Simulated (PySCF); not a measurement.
Run report: C₄H₅ClF₂, spin–spin coupling calculation

The run: spin–spin coupling calculation of C₄H₅ClF₂. Method and program: PBE0/6-31G indirect spin-spin coupling, non-relativistic, gas phase (PySCF 2.14.0).

The geometry comes from this level: GFN2-xTB. Figures and captions count atoms from 1; the log counts them from 0 in places.

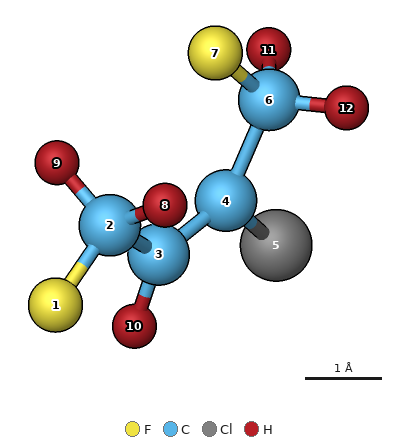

The input geometry (ball-and-stick view, seen at a tilt; atoms are numbered from 1 in the order of the input).

Input
```
{"job": {"kind": "j", "xc": "PBE0", "basis": "6-31G"}, "charge": 0, "multiplicity": 1}
F      2.015628     1.234259     1.609728
C      1.203623     0.292464     1.033776
C      0.428567     0.918884    -0.082811
C     -0.561963     0.351098    -0.753987
Cl    -1.370147     1.217392    -2.019814
C     -1.142160    -1.020870    -0.569558
F     -0.342864    -1.824184     0.199121
H      0.553548    -0.096973     1.823944
H      1.854167    -0.511999     0.672005
H      0.739480     1.922677    -0.332522
H     -1.260352    -1.518308    -1.538617
H     -2.116327    -0.965126    -0.067290
```

The first line tells a small driver script what to run in PySCF; the rest is the geometry in Å.

Run on 1 CPU thread, shared host.

Launch command:
```bash
OMP_NUM_THREADS=1 python <driver script> task.json out
```

Output
```
coarse grid: 11240 points
cycle   1  E = -814.5732837042  dE =  9.999e-01  |g| = 6.536e-01  |ddm| = 3.389e+00
cycle   2  E = -814.4826332713  dE =  9.065e-02  |g| = 9.851e-01  |ddm| = 1.976e+00
cycle   3  E = -814.6557538971  dE = -1.731e-01  |g| = 6.781e-02  |ddm| = 1.182e+00
cycle   4  E = -814.6564935169  dE = -7.396e-04  |g| = 4.517e-02  |ddm| = 1.188e-01
cycle   5  E = -814.6569916790  dE = -4.982e-04  |g| = 8.389e-03  |ddm| = 5.195e-02
cycle   6  E = -814.6570100213  dE = -1.834e-05  |g| = 1.179e-03  |ddm| = 1.293e-02
cycle   7  E = -814.6570103319  dE = -3.106e-07  |g| = 5.979e-04  |ddm| = 2.933e-03
final grid: 106648 points
cycle   8  E = -814.6245193835  dE = -1.797e-05  |g| = 8.083e-03  |ddm| = 2.028e-02
cycle   9  E = -814.6245099493  dE =  9.434e-06  |g| = 1.091e-02  |ddm| = 2.201e-02
cycle  10  E = -814.6245343515  dE = -2.440e-05  |g| = 8.127e-04  |ddm| = 1.262e-02
cycle  11  E = -814.6245344908  dE = -1.393e-07  |g| = 1.086e-04  |ddm| = 9.426e-04
cycle  12  E = -814.6245344918  dE = -1.007e-09  |g| = 8.703e-05  |ddm| = 2.357e-04
cycle  13  E = -814.6245344939  dE = -2.064e-09  |g| = 2.094e-05  |ddm| = 1.163e-04
cycle  14  E = -814.6245344940  dE = -1.071e-10  |g| = 2.589e-06  |ddm| = 2.842e-05
```

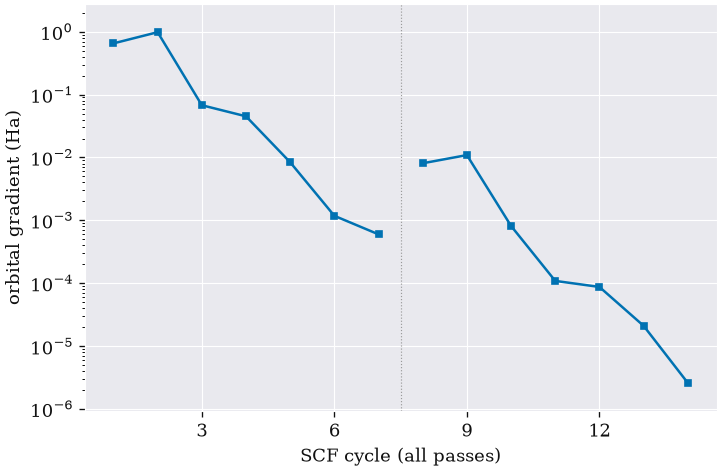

Convergence of the self-consistent field: orbital gradient against the SCF cycle. The dotted line marks the change from a coarse to the final integration grid. The first 7 cycles use a coarse grid, the final grid takes over at cycle 8, and the field converges after 14 cycles in all.

```
converged SCF energy = -814.6245344940

Indirect spin-spin couplings (Hz)
  i      j    bonds     total        FC       PSO       DSO        SD
  0 F    1 C    1   -224.073  -273.692    29.398     0.977    19.243
  0 F    2 C    2     37.396    37.021    -0.547     0.089     0.833
  0 F    3 C    3      8.237     8.985    -0.251    -0.213    -0.285
  0 F    5 C    4     -0.383    -0.287     0.106    -0.206     0.003
  0 F    6 F    5      3.783     6.624    -4.669    -0.561     2.389
  0 F    7 H    2     58.739    53.235     9.923    -0.717    -3.702
  0 F    8 H    2     59.803    54.634     9.662    -0.739    -3.753
  0 F    9 H    3     18.124    17.953     0.274     0.622    -0.724
  0 F   10 H    5     -0.737    -0.263     0.561    -1.081     0.046
  1 C    2 C    1     59.688    60.593    -1.194     0.289         -
  1 C    3 C    2      1.796     1.608     0.150     0.038         -
  1 C    5 C    3      1.350     1.289     0.033     0.028         -
  1 C    6 F    4     15.444    15.285    -0.121     0.324    -0.043
  1 C    7 H    1    169.386   168.173    -0.003     1.216         -
  1 C    8 H    1    170.287   169.088    -0.001     1.201         -
  1 C    9 H    2     -5.547    -5.553     0.075    -0.068         -
  1 C   10 H    4     -1.803    -1.712     0.136    -0.227         -
  1 C   11 H    4     -2.215    -2.214     0.090    -0.091         -
  2 C    3 C    1     99.527   107.022    -7.802     0.307         -
  2 C    5 C    2     -2.045    -1.805    -0.245     0.005         -
  2 C    6 F    3     -2.733    -2.040    -0.638     0.088    -0.143
  2 C    7 H    2     -7.749    -7.690    -0.070     0.011         -
  2 C    8 H    2     -9.551    -9.559    -0.013     0.021         -
  2 C    9 H    1    174.152   172.798     0.162     1.191         -
  2 C   10 H    3      8.150     8.388     0.109    -0.347         -
  2 C   11 H    3      9.633     9.818     0.044    -0.229         -
  3 C    5 C    1     64.807    65.598    -1.126     0.334         -
  3 C    6 F    2     23.246    25.650    -2.434     0.167    -0.137
  3 C    7 H    3      8.583     8.622    -0.144     0.104         -
  3 C    8 H    3     10.735    10.808    -0.099     0.026         -
  3 C    9 H    2    -14.080   -12.646    -1.289    -0.146         -
  3 C   10 H    2    -10.319   -10.413    -0.047     0.141         -
  3 C   11 H    2    -10.153   -10.314     0.024     0.137         -
  5 C    6 F    1   -235.051  -283.291    28.271     1.053    18.917
  5 C    7 H    4     -1.784    -1.856    -0.038     0.110         -
  5 C    8 H    4     -2.353    -2.339     0.011    -0.025         -
  5 C    9 H    3      6.806     7.092     0.109    -0.395         -
  5 C   10 H    1    171.705   170.499    -0.011     1.217         -
  5 C   11 H    1    169.826   168.619     0.002     1.205         -
  6 F    7 H    5      7.907     7.998    -1.802     1.429     0.282
  6 F    8 H    5      2.979     2.959    -1.584     1.313     0.290
  6 F    9 H    4     -1.021    -0.224     0.633    -1.333    -0.096
  6 F   10 H    2     56.549    51.227     9.628    -0.598    -3.709
  6 F   11 H    2     58.523    53.432     9.397    -0.606    -3.701
  7 H    8 H    2    -23.198   -22.562     0.909    -1.545         -
  7 H    9 H    3      5.283     6.478     0.859    -2.053         -
  7 H   10 H    5      2.681     3.509     0.459    -1.287         -
  7 H   11 H    5      4.071     3.862    -0.155     0.364         -
  8 H    9 H    3      3.518     4.414     0.733    -1.629         -
  8 H   10 H    5      2.744     3.171     0.196    -0.624         -
  8 H   11 H    5      5.006     5.746     0.413    -1.154         -
  9 H   10 H    4     -3.509    -2.497     0.600    -1.612         -
  9 H   11 H    4     -5.641    -4.703     0.574    -1.512         -
 10 H   11 H    2    -21.122   -20.467     1.004    -1.660         -
```

Results in brief

```json
{"quantity": "outcome", "value": "converged"}
{"quantity": "total energy", "value": "−814.624534 hartree"}
{"quantity": "HOMO", "value": "−7.45 eV"}
{"quantity": "LUMO", "value": "−0.21 eV"}
{"quantity": "dipole moment", "value": "1.85 D"}
{"quantity": "wall time", "value": "7.3 s"}
{"quantity": "peak memory", "value": "0.54 GiB"}
```

Remarks

Settings chosen away from the usual ones: PBE0/6-31G.

Hardware: one thread of Arm Neoverse V2. The machine was shared with other jobs.
